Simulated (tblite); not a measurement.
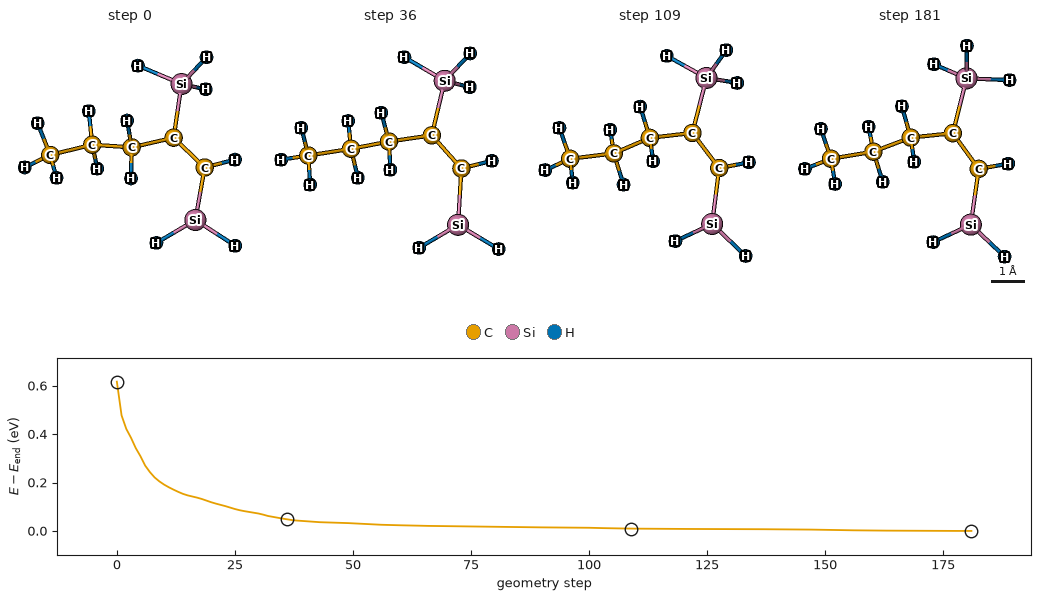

Frames of a relaxation of C$_{5}$H$_{13}$Si$_{2}$ (multiplicity 2), marked on the history of the run. Style: ball-and-stick. Shown at a tilt.

All numbers below come from tblite 0.8.0, GFN2-xTB geometry optimisation, gas phase. 

> What happens along the run?

After 181 geometry steps the energy has fallen by 0.617 eV. An H atom moves most after the best rigid fit: 1.05 Å. By element the largest moves are H 1.05 Å, Si 0.46 Å, C 0.31 Å. Among the contacts that change: C–C 1.319 → 1.365 Å, C–H 1.137 → 1.093 Å, C–Si 1.834 → 1.869 Å, C–H 1.120 → 1.088 Å. Bond angles that change, for instance: C–Si–H 115.7° → 127.1°, C–C–Si 119.7° → 129.1°, Si–C–H 122.4° → 114.3°. Among other motions, groups turn about C–Si by about 45°, C–C by about 30°, C–C by about 30°. Cost: 1.3 s on 1 thread of Arm Neoverse V2 (shared host). From step 0 to 36: an H atom moves most (0.58 Å), energy −0.569 eV. From step 36 to 109: an H atom moves most (0.62 Å), energy −0.038 eV. From step 109 to 181: an H atom moves most (0.65 Å), energy −0.010 eV.

| step | E − E(0), eV |
| --- | --- |
| 0 | 0.0000 |
| 1 | -0.1395 |
| 2 | -0.1954 |
| 3 | -0.2320 |
| 4 | -0.2745 |
| 5 | -0.3081 |
| 6 | -0.3470 |
| 7 | -0.3737 |
| 8 | -0.3958 |
| 9 | -0.4121 |
| 10 | -0.4253 |
| 19 | -0.4915 |
| 28 | -0.5383 |
| 37 | -0.5717 |
| 46 | -0.5823 |
| 55 | -0.5905 |
| 64 | -0.5952 |
| 73 | -0.5974 |
| 82 | -0.6002 |
| 91 | -0.6022 |
| 100 | -0.6038 |
| 109 | -0.6072 |
| 118 | -0.6085 |
| 127 | -0.6090 |
| 136 | -0.6097 |
| 145 | -0.6109 |
| 154 | -0.6137 |
| 163 | -0.6156 |
| 172 | -0.6165 |
| 181 | -0.6169 |
